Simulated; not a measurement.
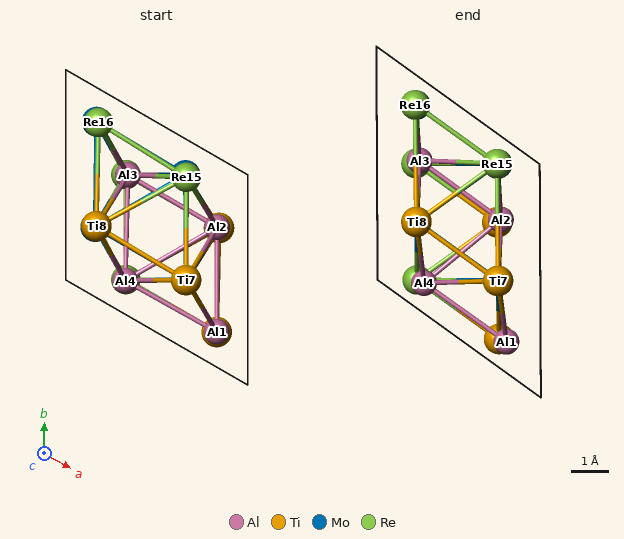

The structure of a crystal of TiAlReMo (a generated structure, set up in P1) (coarse preliminary run) before (left) and after (right) a relaxation, at one scale.

Style: ball-and-stick. Shown: the cell of the calculation, reduced to other axes, along the c axis. Lengths and directions refer to the drawn axes.

Case: elements placed on the hcp lattice with like neighbours.

All numbers below come from DFT PBE, scalar-relativistic, plane waves, PAW. (plane-wave cutoff 420 eV; k-point mesh 3 × 3 × 2; occupations gaussian; smearing width 0.1 eV; mesh shifted by (0, 0, 0.5); no spin polarisation; cell and atoms relaxed; force threshold 0.04 eV/Å; at most 50 steps)

> Describe what moved and what it gained.

Over 9 accepted moves (11 points after the start) the energy falls by 245 meV per atom. The largest force component goes from 1 to 0.03 eV/Å. The pressure goes from −5.46 to −0.04 GPa. The line search rejected the trial step at point 8 of the run. The SCF was repeated once at an unchanged geometry on a basis and grid sized afresh for the cell, which shifted the energy by 0.4 meV per atom at most. A Ti atom moves most relative to the cell: 0.47 Å along [−2 −1 0]. Largest moves by element: Ti 0.47 Å, Re 0.41 Å, Mo 0.37 Å, Al 0.37 Å. The drawn cell changes as follows: a 5.716 → 5.475 Å (−4.2 %), b 5.716 → 6.350 Å (+11.1 %), c 9.146 → 8.742 Å (−4.4 %), β 90.0° → 90.1°, γ 120.0° → 126.1°; the volume changes by −5.1 %. Near-neighbour distances that change, for instance: Ti–Ti 4.026 → 3.070 Å, Mo–Ti 4.075 → 3.122 Å, Mo–Ti 3.972 → 3.098 Å, Re–Ti 3.957 → 3.108 Å. New bonds form, among them: Ti–Ti (4.03 → 3.07 Å). The space group stays P1 (No. 1).

Time and hardware: the PBE cell relaxation behind this (16 atoms in its input) needed 2 min on 4 threads of Arm Neoverse V2, with a peak memory of 0.95 GiB. Command: `dft run input.yaml --threads 4 --pin off --max-ram 9216MiB --backend cpu --events-out ev --progress --plain --runs-dir out`. The host was shared, so the time is rough. The program was a development build.
